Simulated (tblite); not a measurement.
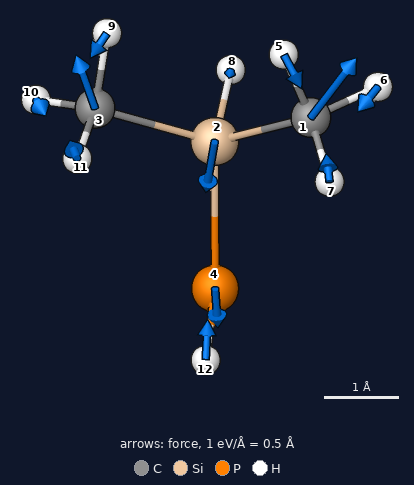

Starting geometry of C₂H₈PSi (charge −1) with the computed forces as blue arrows. Style: ball-and-stick. Shown at a tilt.

Level of theory: GFN2-xTB geometry optimisation, gas phase in tblite. 

> What follows when this structure is relaxed?

It isn't relaxed: the largest force vector, on C1, is 2.45 eV/Å. The final displacements follow the starting forces only in part (cosine between the two patterns 0.33). The energy falls by 56.2 kJ/mol in 74 geometry steps. The atom that moves furthest after the best rigid fit is H6 (0.50 Å). Largest moves by element: H 0.50 Å, P 0.27 Å, Si 0.09 Å, C 0.05 Å. Near-neighbour distances that change, for instance: C1–Si2 1.845 → 1.924 Å, Si2–C3 1.866 → 1.926 Å, C1–H5 1.127 → 1.088 Å, C1–H6 1.121 → 1.086 Å. Among the angles between lasting bonds that change: Si2–P4–H12 114.3° → 94.2°, Si2–C3–H9 104.5° → 111.8°, H10–C3–H11 114.3° → 107.4°. Among other motions, groups turn about C1–Si2 by about 25°. The run took 0.34 s on 1 thread of Arm Neoverse V1, on a shared host.
